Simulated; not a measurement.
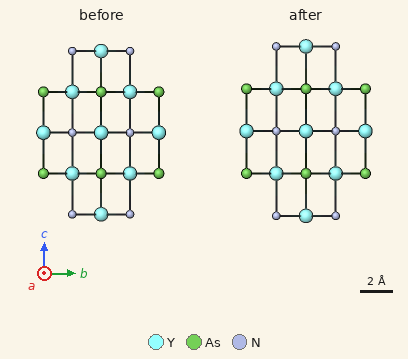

The structure of a crystal of Y2AsN (a generated structure, set up in P4/mmm) (coarse preliminary run) before (left) and after (right) a relaxation, at one scale.

A ball-and-stick model of the cell of the calculation, seen along the a axis.

These are results of an electronic-structure code, DFT PBEsol, scalar-relativistic, plane waves, PAW, not measurements. Set-up: plane-wave cutoff 420 eV; k-point mesh 6 × 6 × 4; occupations gaussian; smearing width 0.1 eV; no spin polarisation; cell and atoms relaxed; force threshold 0.05 eV/Å; at most 80 steps.

Q: Summarise the run.

A: Over 2 accepted moves (3 points after the start) the energy falls by 0.236 eV per cell of the calculation. All forces vanish by symmetry, so only the cell relaxes. Pressure: 11.78 GPa at the start and −0.30 GPa at the end. The SCF was repeated once at an unchanged geometry on a basis and grid sized afresh for the cell, which shifted the energy by 9.4 meV per cell of the calculation at most. No atom moves by more than 0.005 Å relative to the cell. Cell: a = b 3.681 → 3.791 Å (+3.0 %), c 5.206 → 5.402 Å (+3.8 %). Volume +10.1 %. Near-neighbour distances that change, for instance: N–Y 2.603 → 2.701 Å, As–Y 2.603 → 2.701 Å, As–Y 2.603 → 2.680 Å, N–Y 2.603 → 2.680 Å. The space group stays P4/mmm (No. 123). The run took of the order of 7 core-seconds on a shared host.
